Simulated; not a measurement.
# Mg3SiO (built on the sites of a database entry of Ca3SnO), mode at q = (0, -0.5, -0.5) of 58.9i cm⁻¹, pattern of space group no. 127: energy from the parent against largest atomic shift, fitted and tested on a withheld row

System: Mg3SiO (built on the sites of a database entry of Ca3SnO), mode at q = (0, -0.5, -0.5) of 58.9i cm⁻¹, pattern of space group no. 127, 6 Mg, 2 Si and 2 O in the cell. Cell as run: a = 4.222, b = 5.970, c = 5.970 Å, angles 90.0, 90.0, 90.0°, 10 atoms. From the study “Mg3SiO (built on the sites of a database entry of Ca3SnO): following an unstable mode”.

Method: DFT PBE, scalar-relativistic, plane waves, norm-conserving pseudopotentials. Settings shared by all rows: cutoff 1240 eV, Methfessel-Paxton occupations, smearing width 0.2 eV. Of the 4 patterns followed to their end from this parent, this one reaches the lowest energy. Another end point lies within 1 meV/atom; how such a difference moves with mesh and cutoff was not tested. Each path keeps the symmetry of its pattern, so a lower phase may lie along a pattern not tried. The starting cell was built on a prototype and not taken from a measurement, so the phase need not exist.

The table, with one value held back:

```csv
largest atomic shift (Å),energy from the parent (meV/atom)
0,0.000
0.04,?
0.08,-0.358
0.14,-0.999
0.22,-1.934
0.32,-1.966
0.45,4.099
```

Q: Choose a law, fit it, and give the withheld energy from the parent (largest atomic shift = 0.04 Å).

**Law.** Measured from the parent, where it is zero, the energy is expanded in even powers of the amplitude, as for a mode whose two signs are alike. In symbols, E = c2 u² + c4 u⁴ + c6 u⁶, with energy from the parent in meV/atom.

**Fit.** Least squares on 5 rows gives c2 = -58.3046, c4 = 375.798 and c6 = 59.6831.

```csv
largest atomic shift (Å),computed,fit,computed − fit
0.08,-0.358,-0.3577,-0.0003
0.14,-0.999,-0.9980,-0.0010
0.22,-1.934,-1.9348,0.0008
0.32,-1.966,-1.9658,-0.0002
0.45,4.099,4.0990,0.0000
```

The quadratic term is negative, so the parent is unstable along this mode; the fit's minimum lies at u = 0.276 Å, 2.23 meV/atom down.

**Prediction.** At largest atomic shift = 0.04 Å the law predicts -0.0923 meV/atom. The computed value is -0.092 meV/atom, within one unit of its last digit of the prediction. The row lies between zero, where the law vanishes, and the first fitted row, so this is an interpolation. The miss is of the size of the rounding of the printed values.

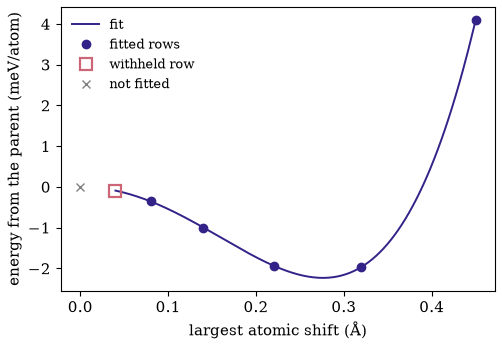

The rows, the fitted law and the withheld row.

Wall times in the study that this comes from, which may hold more runs than are used here (PBE, Mg3SiO, cutoff 1240 eV), all on 8 threads of AMD EPYC 9R14 (Zen 4), shared host:

| run | atoms | k-mesh | q-mesh | runs | wall time |
| --- | --- | --- | --- | --- | --- |
| SCF | 5 | 4×4×4 | – | 1 | 0.52 s |
| cell relaxation | 5 | 6×6×6 | – | 1 | 3.5 s |
| cell relaxation | 5 | 8×8×8 | – | 3 | 3.6 to 3.8 s each |
| DFPT phonons | 5 | 8×8×8 | – | 1 | 32 s |
| DFPT phonons | 5 | 8×8×8 | 4×4×4 | 1 | 12 min |
| SCF | 10 | 8×6×6 | – | 7 | 5.8 to 8.1 s each |

[Logs are printed without paths, hosts, clocks, repeated set-up lines and the standing remarks that a program may print on its own settings, such as how far it seeks lower states.]

[Hosts, paths, dates, database ids (printed as entryN), source tags and the programs' standing remarks are cut or masked in the printed files.]
